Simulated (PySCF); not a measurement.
BSi2H4ClO3F2 (charge −1): EPR calculation

The run: EPR calculation of BSi2H4ClO3F2, charge −1, multiplicity 2. Method and program: UKS B3LYP, IGLO-III on B Cl F O Si, pcH-1 on H, non-relativistic, mean-field spin-orbit, GIAO (PySCF 2.14.0).

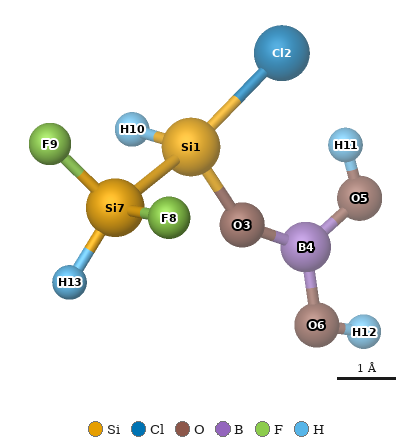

Figure 1. The structure as given in the input (ball-and-stick view, seen at a tilt; atoms are numbered from 1 in the order of the input).

## Results in brief

```csv
quantity,value
outcome,converged
total energy,−1492.518568 hartree
⟨S²⟩,0.755
isotropic g,2.0023
hardware,"1 CPU thread, shared host"
wall time,3 min
peak memory,1.5 GiB
```

## Input file
```
{"job": {"kind": "epr"}, "charge": -1, "multiplicity": 2}
Si     0.619196    -0.954068    -0.285873
Cl    -0.857879    -2.700052     0.367740
O     -0.504916     0.306859    -0.116147
B     -1.808427     0.580423     0.129063
O     -2.760750    -0.345764     0.443770
O     -2.207929     1.899948     0.052592
Si     2.608747     0.310650    -0.046690
F      2.833676     0.593334     1.558642
F      3.846615    -0.703415    -0.439433
H      0.656224    -1.335790    -1.745909
H     -2.348609    -1.234214     0.476882
H     -3.148232     1.935054     0.249510
H      3.082490     1.629612    -0.636680
```

The first line tells a small driver script what to run in PySCF; the rest is the geometry in Å.

Launched with:
```bash
OMP_NUM_THREADS=1 python <driver script> task.json out
```

## Output
```
UKS, coarse grid
  cycle   1  E = -1492.15266423  |g| = 1.05e+00
  cycle   2  E = -1491.46833372  |g| = 1.77e+00
  cycle   3  E = -1492.51091164  |g| = 1.35e-01
  cycle   4  E = -1492.51563265  |g| = 9.28e-02
  cycle   5  E = -1492.51842524  |g| = 2.10e-02
  cycle   6  E = -1492.51858990  |g| = 6.24e-03
  cycle   7  E = -1492.51860128  |g| = 1.93e-03
  cycle   8  E = -1492.51860313  |g| = 8.49e-04
UKS, final grid
  cycle   1  E = -1492.51856758  |g| = 1.36e-03
  cycle   2  E = -1492.51856654  |g| = 2.29e-03
  cycle   3  E = -1492.51856816  |g| = 1.18e-04
  cycle   4  E = -1492.51856817  |g| = 3.48e-05
  cycle   5  E = -1492.51856817  |g| = 1.82e-05
E = -1492.51856817 Eh   <S^2> = 0.7548 (exact 0.7500)
g shifts (ppm)      1          2          3
  rmc          -180       -180       -180
  gc             31         27        -10
  oz_so       -2079       -531       3017
  total       -2228       -684       2827
hyperfine (MHz)  atom isotope    a_iso     a_fc   dipolar eigenvalues
    0  29Si    -741.99    -742.79    -87.10     38.94     48.16
    1  35Cl      86.99      86.69    -23.92    -23.75     47.67
    2   17O      -0.17      -0.15     -9.59      4.61      4.98
    3   11B      -1.51      -1.51     -0.67     -0.44      1.11
    4   17O       0.26       0.24     -0.89      0.35      0.54
    5   17O      -0.65      -0.65     -0.34      0.08      0.27
    6  29Si    -289.47    -289.91    -44.70     18.03     26.67
    7   19F     -19.05     -19.02     -8.69     -0.65      9.34
    8   19F     -12.99     -13.03    -16.43    -11.47     27.90
    9    1H      -0.47      -0.48     -6.55      0.17      6.37
   10    1H       0.34       0.33     -2.36     -0.26      2.62
   11    1H      -0.03      -0.03     -0.59     -0.44      1.03
   12    1H     118.07     118.07     -3.56     -0.82      4.38
```

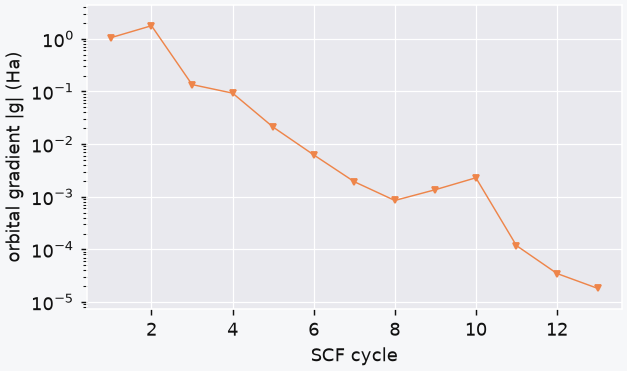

Figure 2. Convergence of the self-consistent field: orbital gradient |g| against the SCF cycle. All cycles printed in the log are drawn one after another.

Hardware used: one thread of Arm Neoverse V1. The machine was shared with other jobs.
